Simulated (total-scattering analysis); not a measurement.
# Thermal motion in fcc Ni

500 atoms of fcc Ni were heated step by step at zero pressure. The method: classical molecular dynamics, EAM Ni-Al-H potential (Angelo, Moody and Baskes, Modell. Simul. Mater. Sci. Eng. 3, 289 (1995)). On the left stands the X-ray G(r) at four temperatures, each an average over 5.2 ps, on the right the mean square displacement along one direction.

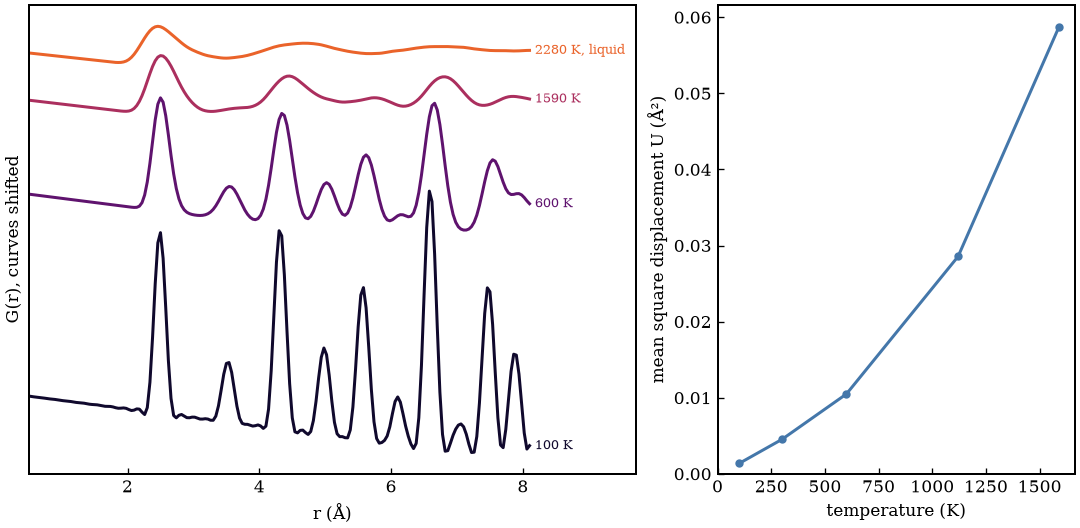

The peaks of G(r) are the distances between atoms; small ripples between them can come from the limited range of Q. Heating makes them wider and lower, since every atom swings further: U of Ni grows from 0.0045 Å² at 300 K to 0.059 Å² at 1590 K. Over that range T rises 5.3-fold and U 13.0-fold, far more than in proportion: at the highest temperature the vibrations are no longer harmonic at all. The motion is classical, so U goes to zero with the temperature; real atoms keep their zero-point motion. The crystal still holds at 1590 K, and the run at 2280 K is liquid. A periodic crystal has no surface where melting could begin and overheats, so these runs only say that the potential's melting point lies below 2280 K.

Values given without a source come from calculations.

The run (LAMMPS, dynamics of 29001 steps in all, Ni, 500 atoms) took 26 s on 1 thread of Arm Neoverse V1, shared host.
